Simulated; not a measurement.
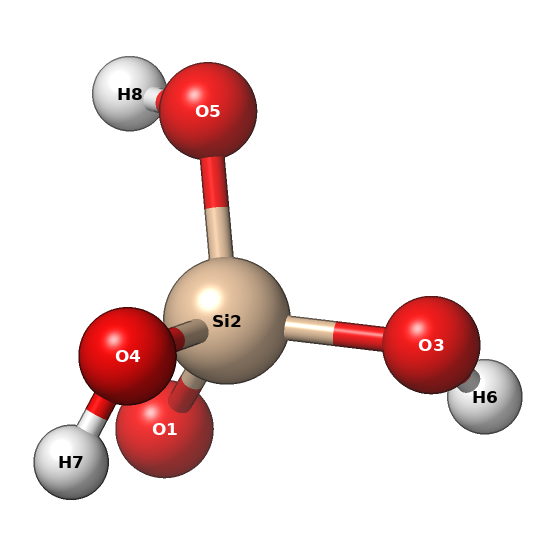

Charge −1, singlet. The computed structure is the end point of a PBE0-D4/def2-TZVPD optimisation. No frequency run is at hand to confirm it as a minimum.

Estimate the angles O1–Si2–O3, O3–Si2–O4, Si2–O3–H6.

```csv
angle,degrees
O1–Si2–O3,115.2
O3–Si2–O4,103.2
Si2–O3–H6,107.0
```

Run time: the PBE0-D4/def2-TZVPD relaxation behind this (8 atoms in its input) took 2.2 min on one NVIDIA H100 GPU, with 2 threads of AMD EPYC 7R13. The host and GPU were shared, and the program was a development build.
